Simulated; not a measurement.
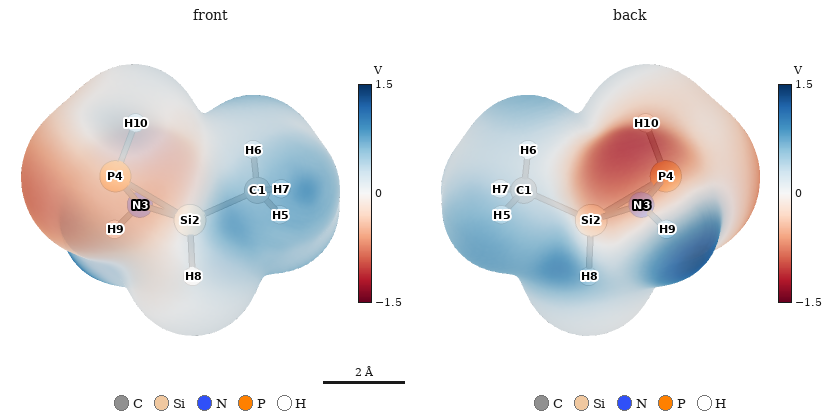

CH6NPSi (SMILES C[SiH]1NP1). The electrostatic potential painted on the density surface at 0.001 e/bohr³, seen from the front and from behind; the colour scale runs from red (negative) to blue (positive).

Geometry: PBE0-D4/def2-TZVP.

The calculation used RKS PBE0-D4/def2-TZVPP.

```xyz
10

C    -1.2343    0.4808   -0.7532
Si    0.1142   -0.6430   -0.1547
N     0.7601   -0.3110    1.4053
P     2.1651   -0.0679    0.3188
H    -2.2005    0.1659   -0.3496
H    -1.0378    1.5043   -0.4303
H    -1.2991    0.4611   -1.8436
H    -0.0962   -2.0617   -0.5375
H     0.8892   -0.9243    2.1940
H     2.0223    1.3444    0.1535
```

Which sites attract a positive test charge, and which a negative one?

A positive charge is drawn to the negative regions and a negative charge to the positive ones. The most negative region (about −1.1 V) lies over N3, the most positive (about +1.3 V) over H9. N3 is a likely acceptor of a hydrogen bond.

The PBE0-D4/def2-TZVPP single point behind this (10 atoms in its input) needed 7.5 s of wall time on 2 threads of Arm Neoverse N1. The command was `dft run in.yaml --threads 2 --pin off --events-out ev --progress --plain --max-ram 4352MiB`. The host was shared, so the time is rough. The program was a development build.
